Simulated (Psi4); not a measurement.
# RbCl (SMILES [Cl][Rb]): CCSD(T)/def2-TZVPD (core potential, sweep point 4)

What is the vertical singlet–triplet gap of RbCl at CCSD(T)/def2-TZVPD (core potential, sweep point 4)? 

Program for the calculation: Psi4 1.11.

**1. Starting point**

The species is RbCl (2 atoms), meant as a singlet with charge 0. SMILES: `[Cl][Rb]`. Geometry: relaxed at PBE0-D4/def2-TZVP.

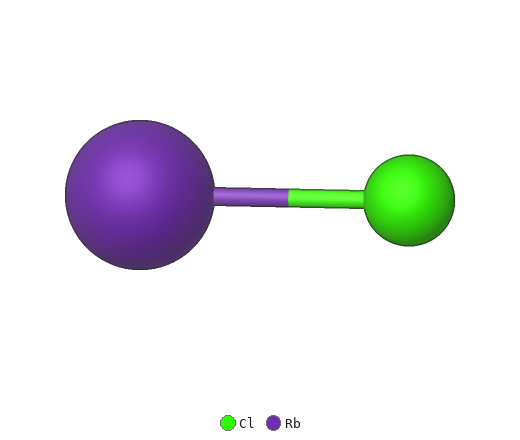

The structure, seen from a chosen angle (chlorine green, rubidium purple).

**2. A single-point energy at CCSD(T)/def2-TZVPD (core potential, sweep point 4)**

job.in

```
memory 1.6 GB

molecule geom {
  0 1
  Cl     0.000000     0.000000    -0.064480
  Rb     0.000000     0.000000     2.779300
  symmetry c1
}

set globals {
  basis def2-TZVPD
  puream true
  scf_type pk
  num_frozen_docc 5
}

energy_value, wavefunction = energy('ccsd(t)', return_wfn=True)
```

On the command line:

```
psi4 job.in job.out -n 1
```

job.out:

```text
[...]
    !!!  WARNING: ECP capability is in beta. Please check occupations closely.  !!!
[...]
  Running in c1 symmetry.
[...]
  Nuclear repulsion =   28.470596611731573
[...]
  Multiplicity = 1
[...]
  Nalpha       = 13
  Nbeta        = 13
[...]
    Number of basis functions: 79
[...]
   @RHF iter   1:  -483.34149624249352   -8.80711e-01   4.04379e-03 DIIS/ADIIS
[...]
   @RHF iter  10:  -483.39614569106146   -2.78533e-12   3.53640e-09 DIIS
[...]
    Orbital Energies [Eh]
    ---------------------
    Doubly Occupied:
       1A   -104.675501     2A    -10.403665     3A     -7.870094
       4A     -7.869944     5A     -7.869944     6A     -1.580023
       7A     -0.922984     8A     -0.815633     9A     -0.815633
      10A     -0.803598    11A     -0.336616    12A     -0.328932
      13A     -0.328932
[...]
  @RHF Final Energy:  -483.39614569106146
   => Energetics <=
    Nuclear Repulsion Energy =             28.4705966117315725
    One-Electron Energy =                -734.4904869217239138
    Two-Electron Energy =                 222.6237446189308571
    Total Energy =                       -483.3961456910614629
[...]
 Multipole Moments:
 ------------------------------------------------------------------------------------
     Multipole            Electronic (a.u.)      Nuclear  (a.u.)        Total (a.u.)
 ------------------------------------------------------------------------------------
 L = 1.  Multiply by 2.5417464519 to convert [e a0] to [Debye]
 Dipole X            :          0.0000000            0.0000000            0.0000000
 Dipole Y            :          0.0000000            0.0000000            0.0000000
 Dipole Z            :         55.0521990          -50.6005685            4.4516305
 Magnitude           :                                                    4.4516305
[...]
      * MP2 total energy                      = -483.661489851393355
[...]
      * CCSD total energy                     = -483.683654991001958
[...]
      * CCSD(T) total energy                  = -483.693633617459398
[...]
```

Run time: 22 s. Hardware: 1 thread of Intel Xeon at 2.70GHz, shared host; peak memory 0.53 GiB.

**3. The triplet**

job.dat

```
memory 1.6 GB

molecule {
  0 3
  Cl     0.000000     0.000000    -0.064480
  Rb     0.000000     0.000000     2.779300
  units angstrom
  symmetry c1
}

set globals {
  reference uhf
  puream true
  scf_type pk
  num_frozen_docc 5
  maxiter 100
}

energy_value, wavefunction = energy('ccsd(t)/def2-TZVPD', return_wfn=True)
print_variables()
```

On the command line:

```
psi4 -n 1 job.dat job.out
```

job.out:

```text
[...]
    !!!  WARNING: ECP capability is in beta. Please check occupations closely.  !!!
[...]
  Running in c1 symmetry.
[...]
  Nuclear repulsion =   28.470596611731573
[...]
  Multiplicity = 3
[...]
  Nalpha       = 14
  Nbeta        = 12
[...]
    Number of basis functions: 79
[...]
   @UHF iter   1:  -483.22680871024147   -7.66023e-01   2.77921e-03 ADIIS/DIIS
[...]
   @UHF iter  12:  -483.25764020303990   -2.22258e-11   7.54065e-09 DIIS
[...]
   @S^2 Observed:                2.010247423E+00
[...]
    Orbital Energies [Eh]
    ---------------------
    Alpha Occupied:
       1A   -104.929970     2A    -10.656653     3A     -8.142159
       4A     -8.118177     5A     -8.117879     6A     -1.576119
       7A     -1.187656     8A     -0.814562     9A     -0.807430
      10A     -0.806769    11A     -0.627013    12A     -0.549332
      13A     -0.548259    14A     -0.129780
    Alpha Virtual:
      15A      0.013156    16A      0.015524    17A      0.020634
      18A      0.036033    19A      0.036194    20A      0.036228
      21A      0.036693    22A      0.036938    23A      0.063766
      24A      0.098878    25A      0.108457    26A      0.111307
[...]
  @UHF Final Energy:  -483.25764020303990
   => Energetics <=
    Nuclear Repulsion Energy =             28.4705966117315725
    One-Electron Energy =                -730.4521017320273586
    Two-Electron Energy =                 218.7238649172558382
    Total Energy =                       -483.2576402030399549
  UHF NO Occupations:
  HONO-2 :   12  A 1.9954901
  HONO-1 :   13  A 1.0000000
[...]
 Multipole Moments:
 ------------------------------------------------------------------------------------
     Multipole            Electronic (a.u.)      Nuclear  (a.u.)        Total (a.u.)
 ------------------------------------------------------------------------------------
 L = 1.  Multiply by 2.5417464519 to convert [e a0] to [Debye]
 Dipole X            :         -0.0000003            0.0000000           -0.0000003
 Dipole Y            :          0.0000001            0.0000000            0.0000001
 Dipole Z            :         49.4219130          -50.6005685           -1.1786555
 Magnitude           :                                                    1.1786555
[...]
      * MP2 total energy                      = -483.488528164625507
[...]
      * CCSD total energy                     = -483.519199575024459
[...]
      * CCSD(T) total energy                     = -483.526865770101494
[...]
```

It took 56 s on 1 thread of Intel Xeon at 2.70GHz, shared host; peak memory 0.55 GiB.

**4. Results**

Level: CCSD(T)/def2-TZVPD (core potential, sweep point 4), 5 core orbitals frozen.

| quantity | value |
| --- | --- |
| singlet: total energy | -483.69363 Eh |
| singlet: HOMO energy (Hartree–Fock orbitals) | -8.95 eV |
| singlet: LUMO energy (Hartree–Fock orbitals) | -0.32 eV |
| singlet: HOMO–LUMO gap (Hartree–Fock orbitals) | 8.63 eV |
| singlet: correlation energy (5 core orbitals frozen) | -297.5 mEh |
| singlet: (T) correction | -9.98 mEh |
| singlet: T1 diagnostic | 0.008 |
| triplet: total energy | -483.52687 Eh |
| triplet: HOMO energy (Hartree–Fock orbitals) (highest over α and β) | -3.53 eV |
| triplet: LUMO energy (Hartree–Fock orbitals) (lowest over α and β) | -2.31 eV |
| triplet: correlation energy (5 core orbitals frozen) | -269.2 mEh |
| triplet: (T) correction | -7.67 mEh |
| triplet: ⟨S²⟩ of the reference determinant | 2.010 |
| triplet: T1 diagnostic | 0.027 |
| vertical energy of the triplet above the singlet | 4.538 eV |

What this shows: At this shape the triplet lies 4.54 eV (105 kcal/mol) above the singlet. The triples (singlet) make up 3.4 % of the correlation energy. The triples (triplet) make up 2.8 % of the correlation energy.
